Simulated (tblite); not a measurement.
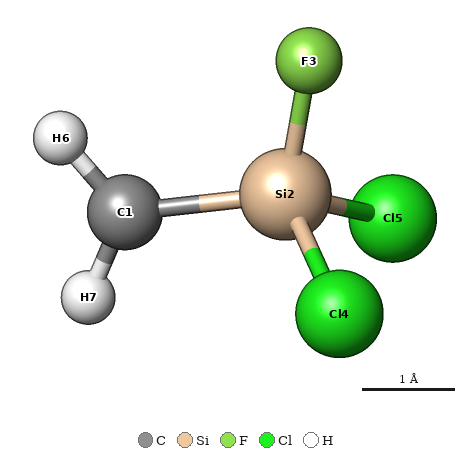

The input geometry (ball-and-stick view, seen at an oblique angle; atoms are numbered from 1 in the order of the input). Bond lengths as drawn: Cl–Si 2.03 Å, C–H 1.08 Å, C–Si 1.81 Å and F–Si 1.58 Å.

**Polarizability calculation of CH2Cl2FSi**

The run: polarizability calculation of CH2Cl2FSi, multiplicity 2, SMILES [CH2][Si](F)(Cl)Cl. Method and program: GFN1-xTB, U-SCC (tblite 0.8.0).

The geometry comes from this level: PBE0-D4/def2-TZVP.

The input (calc.py)
```python
"""GFN1-xTB finite-field polarizability"""
import json
import numpy as np
from tblite.interface import Calculator
from tblite.library import ffi
from tblite.interface import symbols_to_numbers

symbols = list(map(str, np.loadtxt("input.xyz", skiprows=2, usecols=0, dtype=str, ndmin=1)))
numbers = np.array(symbols_to_numbers(symbols))
positions = np.loadtxt("input.xyz", skiprows=2, usecols=(1, 2, 3), ndmin=2) / 0.529177210903

def dipole(field):
    tb = Calculator("GFN1-xTB", numbers, positions, charge=0, uhf=1)
    tb.set("verbosity", 0)
    tb.set("accuracy", 0.01)
    tb.add("spin-polarization", 1.0)
    tb.add("electric-field", ffi.new("double[3]", list(field)))
    return tb.singlepoint()

F = 0.001  # field step, atomic units
result = dipole([0.0, 0.0, 0.0])
alpha = np.array([(dipole(F * v).get('dipole') - dipole(-F * v).get('dipole')) / (2 * F) for v in np.eye(3)])
print(f"E = {result.get('energy'):.8f} Eh")
print("polarizability tensor (bohr^3)")
for row in alpha:
    print("".join(f"{v:12.4f}" for v in row))
w = np.linalg.eigvalsh((alpha + alpha.T) / 2)
print("principal values", np.round(w, 3), " isotropic %.3f" % w.mean())
out = {k: np.asarray(result.get(k)).tolist() for k in ("energy", "gradient", "charges", "dipole", "orbital-energies", "orbital-occupations")}
out.update(symbols=symbols, positions=(positions * 0.529177210903).tolist(), alpha=alpha.tolist())
json.dump(out, open("results.json", "w"))
```

File input.xyz
```
7

C     -0.249900     0.759600     0.827800
Si     0.208900    -0.467800    -0.425900
F      1.413100    -1.346800     0.107300
Cl    -1.333500    -1.722100    -0.846700
Cl     0.808700     0.413900    -2.156100
H      0.279000     0.836900     1.771400
H     -1.065100     1.458100     0.676600
```

Hardware: 1 thread of Intel Xeon @ 2.50GHz (Skylake/Cascade Lake), 189 GiB of memory available, shared host.

Launch command:
```bash
python calc.py
```

What the program printed
```
E = -18.83934128 Eh
polarizability tensor (bohr^3)
     67.7992     11.3356     -4.0046
     11.3378     69.7637     -0.5653
     -4.0080     -0.5676     74.4217
principal values [57.013 73.392 81.579]  isotropic 70.662
```

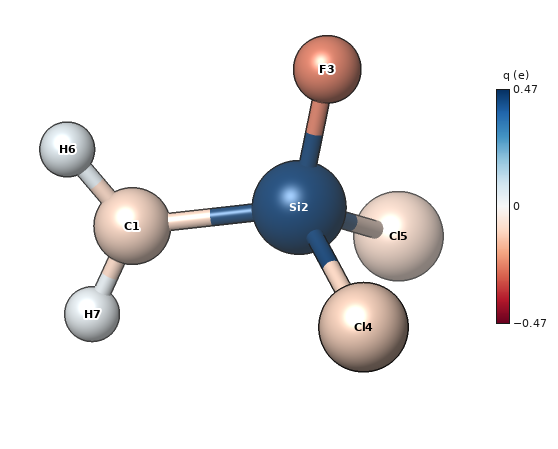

Mulliken charges, as the colour of each atom (ball-and-stick view, seen on its broad side; atoms are numbered from 1 in the order of the input). By element: C −0.11, Si +0.45, F −0.24, Cl −0.10 and H +0.04 to +0.05 e.

Results in brief

| quantity | value |
| --- | --- |
| outcome | converged |
| total energy | −18.839341 hartree |
| basis functions | 39 |
| largest force | 1.316 eV/Å |
| dipole moment | 2.25 D |
| wall time | 0.66 s |
| peak memory | 0.067 GiB |
